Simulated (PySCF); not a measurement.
# One shape, several levels: AuNH4O (SMILES [NH3+][Au-][OH])

Aim: a comparison of 6 runs (HF/def2-SVP, BLYP/def2-SVP, PBE0/def2-SVP, CAM-B3LYP/def2-TZVP, CCSD(T)/def2-SVP, CCSD(T)/def2-TZVP) of AuNH4O. 

Program for the calculation: PySCF 2.14.0.

**1. The structure to begin with**

The species is AuNH4O (7 atoms), meant as a singlet with charge 0. As SMILES, `[NH3+][Au-][OH]`. The coordinates come from a PBE0-D4/def2-TZVP relaxation. This is one conformer, not always the lowest.

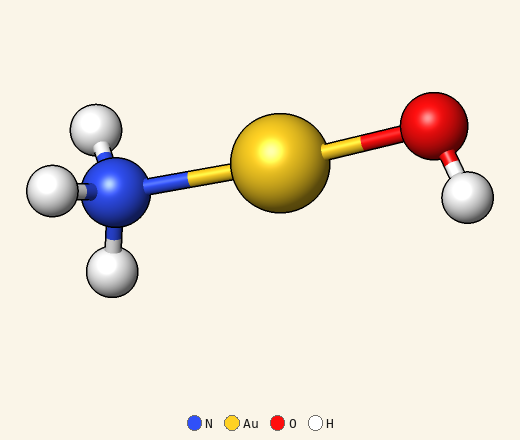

The structure, seen from a chosen angle (nitrogen blue, gold amber, oxygen red, hydrogen white).

**2. Energy and gradient at HF/def2-SVP (core potential) (run 1)**

run.py reads:

```python
import pyscf.grad
from pyscf import gto

mol = gto.M(
    atom='''
N       -1.149400       0.652500      -0.223600
Au       0.698100      -0.236800       0.070300
O        2.482600      -0.981300       0.305900
H       -1.842200      -0.033100      -0.505300
H       -1.096800       1.357800      -0.951600
H       -1.481700       1.101800       0.623400
H        2.389500      -1.860900       0.680800
''',
    ecp={'Au': 'def2-svp'},
    max_memory=1860,
    charge=0,
    basis='def2-svp',
    verbose=4,
)

myscf = mol.RHF()
myscf.conv_tol = 1e-10
myscf.kernel()
if not myscf.converged:
    myscf = myscf.newton().run(myscf.mo_coeff, myscf.mo_occ)

energy = myscf.e_tot
print(f'total energy: {energy:.8f} hartree')
grad = myscf.Gradients().kernel()
myscf.analyze()
```

Command:

```
$ OMP_NUM_THREADS=1 python run.py
```

Standard output:

```text
PySCF version 2.14.0

[... 95 lines left out ...]
MO #5   energy= -2.72783058728693  occ= 2
[... 14 lines left out ...]
MO #20  energy= 0.100948053956126  occ= 0
[... 14 lines left out ...]
MO #35  energy= 0.818919264941458  occ= 0
[... 14 lines left out ...]
MO #50  energy= 1.72667768190435   occ= 0
[... 14 lines left out ...]
MO #65  energy= 2.40091569093411   occ= 0
[... 14 lines left out ...]
MO #80  energy= 202.872938037591   occ= 0
[... 90 lines left out ...]
Dipole moment(X, Y, Z, Debye): -7.79654,  2.30051, -0.63475
```

Run time: 6 s. Hardware: 1 thread of Intel Xeon at 2.70GHz, shared host; peak memory 0.16 GiB.

**3. Energy and gradient at BLYP/def2-SVP (core potential) (run 2)**

run.py reads:

```python
from pyscf import gto, dft

mol = gto.Mole()
mol.atom = '''
N     -1.149400     0.652500    -0.223600
Au     0.698100    -0.236800     0.070300
O      2.482600    -0.981300     0.305900
H     -1.842200    -0.033100    -0.505300
H     -1.096800     1.357800    -0.951600
H     -1.481700     1.101800     0.623400
H      2.389500    -1.860900     0.680800
'''
mol.basis = 'def2-svp'
mol.spin = 0
mol.charge = 0
mol.verbose = 3
mol.max_memory = 1860
mol.ecp = {'Au': 'def2-svp'}
mol.build()

myscf = dft.RKS(mol, xc='blyp')
myscf.conv_tol = 1e-10
myscf.grids.level = 5
myscf.kernel()
if not myscf.converged:
    myscf = myscf.newton().run(myscf.mo_coeff, myscf.mo_occ)

etot = myscf.e_tot
print('E(%s) = %.9f' % ('BLYP', etot))
grad = myscf.nuc_grad_method().kernel()
dip = myscf.dip_moment()
pop, q = myscf.mulliken_pop()
```

Command:

```
$ OMP_NUM_THREADS=1 python run.py
```

Standard output:

```text
converged SCF energy = -267.979261453674
[... 11 lines left out ...]
Dipole moment(X, Y, Z, Debye): -6.47954,  1.91439, -0.52473
[... 88 lines left out ...]
charge of    6H =      0.15847
```

It took 25 s on 1 thread of Intel Xeon at 2.70GHz, shared host; peak memory 0.78 GiB.

**4. Energy and gradient at PBE0/def2-SVP (core potential) (run 3)**

job.py reads:

```python
from pyscf import gto, dft

mol = gto.Mole()
mol.atom = '''
N       -1.149400       0.652500      -0.223600
Au       0.698100      -0.236800       0.070300
O        2.482600      -0.981300       0.305900
H       -1.842200      -0.033100      -0.505300
H       -1.096800       1.357800      -0.951600
H       -1.481700       1.101800       0.623400
H        2.389500      -1.860900       0.680800
'''
mol.charge = 0
mol.verbose = 4
mol.ecp = {'Au': 'def2-svp'}
mol.basis = 'def2-svp'
mol.max_memory = 1860
mol.build()

mf = dft.RKS(mol, xc='pbe0')
mf.conv_tol = 1e-10
mf.grids.level = 5
mf.kernel()
if not mf.converged:
    mf = mf.newton().run(mf.mo_coeff, mf.mo_occ)

e_tot = mf.e_tot
print('E(%s) = %.9f' % ('PBE0', e_tot))
grad = mf.nuc_grad_method().kernel()
dip = mf.dip_moment()
pop, q = mf.mulliken_pop()
```

Command:

```
$ OMP_NUM_THREADS=1 python job.py
```

Standard output:

```text
PySCF version 2.14.0

[... 80 lines left out ...]
converged SCF energy = -267.880660019822
[... 15 lines left out ...]
Dipole moment(X, Y, Z, Debye): -6.97211,  2.05422, -0.56443
[... 88 lines left out ...]
charge of    6H =      0.17463
```

It took 25 s on 1 thread of Intel Xeon at 2.70GHz, shared host; peak memory 0.78 GiB.

Runs 4 to 5 aren't shown in full; the table further down has their settings and results.

**5. The energy at CCSD(T)/def2-TZVP (core potential) (run 6)**

job.py reads:

```python
from pyscf import gto, scf, cc

system = gto.M(
    atom='''
N     -2.172051     1.233046    -0.422543
Au     1.319218    -0.447487     0.132848
O      4.691434    -1.854388     0.578067
H     -3.481253    -0.062550    -0.954879
H     -2.072652     2.565870    -1.798263
H     -2.800007     2.082100     1.178055
H      4.515501    -3.516591     1.286526
''',
    basis='def2-tzvp',
    verbose=4,
    unit='bohr',
    spin=0,
    ecp={'Au': 'def2-svp'},
    max_memory=1860,
)

mf = scf.RHF(system)
mf.conv_tol = 1e-10
mf.kernel()
if not mf.converged:
    mf = mf.newton().run(mf.mo_coeff, mf.mo_occ)

mycc = cc.CCSD(mf, frozen=2)
mycc.kernel()
e_t = mycc.ccsd_t()
etot = mycc.e_tot + e_t
print('E = %.10f Eh' % etot)
mf.analyze()
```

Command:

```
$ OMP_NUM_THREADS=1 python job.py
```

Standard output:

```text
PySCF version 2.14.0

[... 118 lines left out ...]
MO #11  energy= -0.628630232527065 occ= 2
[... 22 lines left out ...]
MO #34  energy= 0.544578429795547  occ= 0
[... 22 lines left out ...]
MO #57  energy= 1.75722504474266   occ= 0
[... 22 lines left out ...]
MO #80  energy= 2.65824050967526   occ= 0
[... 22 lines left out ...]
MO #103 energy= 5.21482341527743   occ= 0
[... 22 lines left out ...]
MO #126 energy= 205.554034462207   occ= 0
[... 136 lines left out ...]
Dipole moment(X, Y, Z, Debye): -7.88310,  2.32532, -0.64179
```

Run time: 3.9 min. Hardware: 1 thread of Intel Xeon at 2.70GHz, shared host; peak memory 2.1 GiB.

**6. Overview of the runs**

```
run                                 level  integration grid      task  energy (Eh)  dipole moment (D) of the reference  HOMO energy (eV)  LUMO energy (eV)  wall time
  1          HF/def2-SVP (core potential)                 –  gradient  -266.325524                                8.15             -9.24              2.75        6 s
  2        BLYP/def2-SVP (core potential)                 5  gradient  -267.979261                                6.78             -4.30             -0.94       25 s
  3        PBE0/def2-SVP (core potential)                 5  gradient  -267.880660                                7.29             -5.91             -0.05       25 s
  4  CAM-B3LYP/def2-TZVP (core potential)                 5  gradient  -268.109938                                7.61             -7.58              0.20       91 s
  5     CCSD(T)/def2-SVP (core potential)                 –    energy  -267.093176                                8.15             -9.24              2.75       34 s
  6    CCSD(T)/def2-TZVP (core potential)                 –    energy  -267.422224                                8.24             -9.30              1.91    3.9 min
```

**7. Results**

```
                                          quantity          value
                               run 6: total energy  -267.42222 Eh
       run 6: dipole moment (Hartree–Fock density)         8.24 D
        run 6: HOMO energy (Hartree–Fock orbitals)       -9.30 eV
        run 6: LUMO energy (Hartree–Fock orbitals)        1.91 eV
      run 6: HOMO–LUMO gap (Hartree–Fock orbitals)       11.22 eV
run 6: correlation energy (2 core orbitals frozen)     -925.6 mEh
                             run 6: (T) correction     -29.05 mEh
                              run 6: T1 diagnostic          0.017
```

What this shows: Over runs 1, 2, 3, 4 the dipole moment (its size) runs from 6.78 D (BLYP/def2-SVP) to 8.15 D (HF/def2-SVP). Over runs 1, 2, 3, 4 the HOMO–LUMO gap runs from 3.36 eV (BLYP/def2-SVP) to 11.98 eV (HF/def2-SVP). Exact exchange widens orbital gaps. Totals of different functionals can't be ranked against each other. All runs together took 6.9 min, the longest 3.9 min.
